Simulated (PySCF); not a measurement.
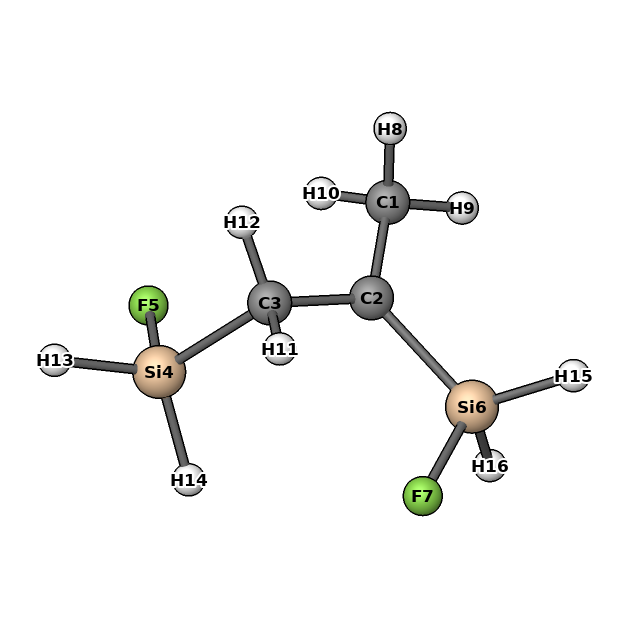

The questions are on Mulliken spin populations. State: neutral, doublet. The geometry was computed by an optimisation with GFN2-xTB. No frequency run is at hand to confirm it as a minimum. Method: UKS B3LYP, pcH-1 on C F H Si, non-relativistic (PySCF 2.14.0).

Question: Which atom carries the largest spin population?

Answer: C2 (0.91 e).

Question: Which atom has the lowest spin population?

Answer: C1 (−0.08 e); a negative value comes from spin polarisation.

List the Mulliken spin populations.

| atom | value (e) |
| --- | --- |
| C1 | −0.08 |
| C2 | 0.91 |
| C3 | −0.06 |
| Si4 | 0.05 |
| F5 | 0.00 |
| Si6 | −0.02 |
| F7 | 0.00 |
| H8 | 0.04 |
| H9 | 0.00 |
| H10 | 0.04 |
| H11 | 0.02 |
| H12 | 0.02 |
| H13 | 0.02 |
| H14 | 0.00 |
| H15 | 0.03 |
| H16 | 0.02 |

Mulliken values depend strongly on the basis set. The geometry is semi-empirical. Around Si such bond lengths and angles can be off by a tenth of an ångström or more and by several degrees, and values that hang on the shape move with them.

Time and hardware: the PySCF run behind this (16 atoms in its input) took 70 s (wall time) on one thread of AMD EPYC 7B13, with a peak memory of 0.96 GiB. The host was shared with other jobs.
